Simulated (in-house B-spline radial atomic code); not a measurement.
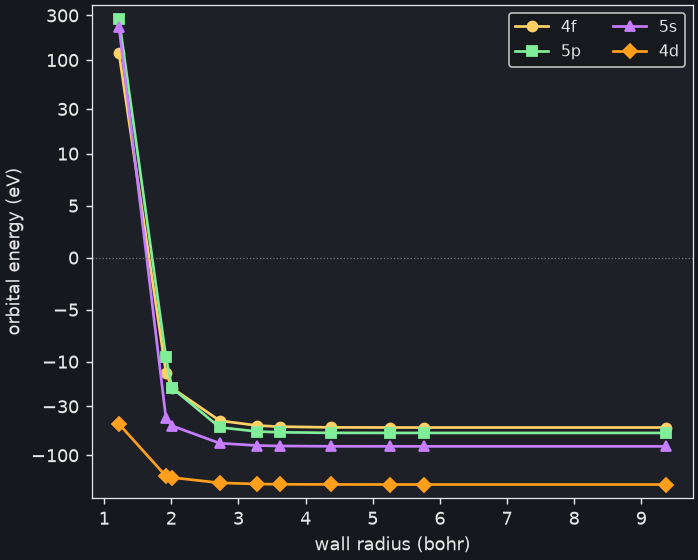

System: Tb³⁺ (Z = 65, 62 electrons), configuration [Xe] 4f8. It is put inside a hard spherical wall of varying radius. The calculation used an in-house B-spline radial code at this level: non-relativistic Hartree-Fock, average of configuration, point nucleus, hard spherical wall, basis-set limit. The runs are spin-unpolarised. The plot shows the outer orbital energies, on a scale that is linear within ±10 eV and logarithmic beyond.

> Describe the level shifts under confinement.

The levels rise as the wall closes in: 4f goes from −50.5 eV at 9.37 bohr to 118.7 eV at 1.22 bohr and passes zero between 1.92 and 1.22 bohr. On compression 4f drops below 5p between 2.72 and 2.01 bohr and 4f drops below 5s between 1.92 and 1.22 bohr; in each crossing pair the level of higher l rises less. The fastest to rise is 5p (by 334.0 eV), the slowest 4d (by 159.0 eV): the wall presses hardest on the most extended orbitals.

Timing: 10 timed runs behind this took 0.07 to 0.11 s of wall time each (median 0.09 s), on one thread (processor not recorded).
